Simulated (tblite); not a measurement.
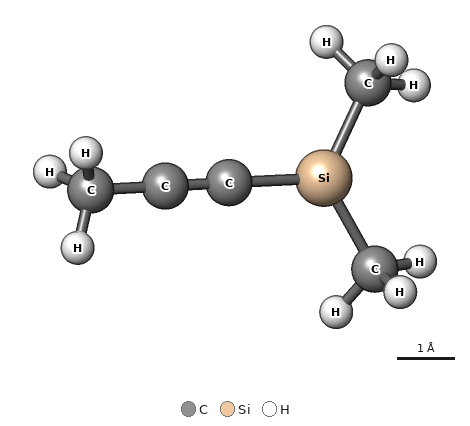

Figure 1. The structure as given in the input (ball-and-stick view, seen at a tilt). Bond lengths as drawn: C–C 1.21 to 1.42 Å, C–H 1.09 Å and C–Si 1.81 to 1.88 Å.

# Frequency calculation of C₅H₉Si (charge +1)

System: C₅H₉Si, charge +1, SMILES CC#C[Si+](C)C.
Method: GFN2-xTB harmonic vibrations, gas phase (tblite 0.8.0).

### What the program printed
```
mode    cm-1     km/mol
  1     -32.2      0.00
  2       6.4      0.05
  3      29.0      0.01
  4      76.0      0.00
  5     111.9      2.60
  6     153.0      8.00
  7     218.6     49.27
  8     245.0     22.90
  9     327.5      5.50
 10     344.3      2.41
 11     541.0     30.02
 12     742.2     32.85
 13     764.6      0.00
 14     797.5      3.31
 15     834.2    122.45
 16     862.0    166.99
 17     867.7    265.11
 18     977.3     15.77
 19     986.5     13.25
 20    1165.2     16.74
 21    1352.2     75.99
 22    1357.9     36.04
 23    1366.2     44.57
 24    1389.8     23.90
 25    1390.5     23.71
 26    1403.1      0.22
 27    1408.9     20.59
 28    1410.3      6.37
 29    1414.9      8.76
 30    2260.8    913.74
 31    3003.5     15.36
 32    3006.6      0.56
 33    3007.9      0.71
 34    3008.1      0.46
 35    3008.7     12.31
 36    3010.4      0.94
 37    3014.8      5.76
 38    3015.1      8.21
 39    3017.1     16.43
ZPE 310.605  H(298)-E 339.992  G(298)-E 216.572 kJ/mol  S 413.95 J/(mol K)
```

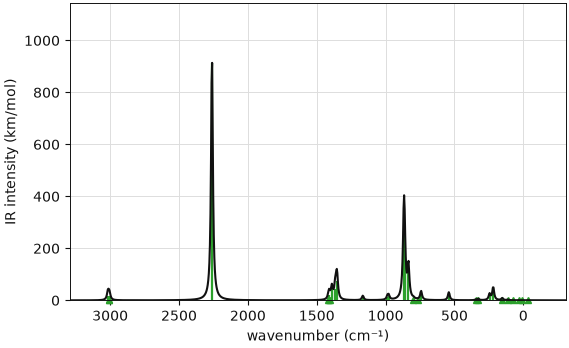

Figure 2. Harmonic infrared spectrum, unscaled: sticks (degenerate modes added up, dark ones marked on the axis) with a Lorentzian envelope of 16 cm⁻¹ full width, scaled to the tallest stick; imaginary modes are drawn at negative wavenumbers. 39 modes from 32i to 3017 cm⁻¹, 1 imaginary beyond 8i (32i cm⁻¹): not a clean minimum; so soft a mode can be a shallow saddle, an incomplete relaxation or noise of the force constants. The strongest line is at 2261 cm⁻¹ (914 km/mol).

This output came from the following input.

### The input
```
{"job": {"kind": "ir", "xc": "GFN2-xTB", "basis": "xTB"}, "charge": 1, "multiplicity": 1}
C      3.760696    -0.070244    -0.244232
C      2.373837     0.076485     0.040980
C      1.190065     0.200617     0.283901
Si    -0.576724     0.391253     0.638414
C     -1.429855    -0.895748     1.707115
C     -1.473481     1.890993    -0.049521
H      4.149225     0.842965    -0.694840
H      3.909173    -0.898914    -0.937118
H      4.309998    -0.277936     0.674297
H     -1.057348    -1.898296     1.496116
H     -2.509652    -0.900019     1.556130
H     -1.249545    -0.705038     2.764927
H     -1.114323     2.144790    -1.046990
H     -1.309271     2.765101     0.580335
H     -2.550196     1.731216    -0.110904
```

The first line tells a small driver script what to run in tblite; the rest is the geometry in Å.

Launch command:
```bash
OMP_NUM_THREADS=1 python <driver script> task.json out
```

### Summary

```csv
quantity,value
outcome,converged
total energy,−449.9570 eV
zero-point energy,74.2360 kcal/mol
hardware,"1 CPU thread, shared host"
peak memory,0.46 GiB
```

Run time: the GFN2-xTB harmonic vibrations run behind this (15 atoms in its input) took 0.39 s of wall time on one thread of Arm Neoverse V2. The machine was shared with other jobs, which can slow a run.
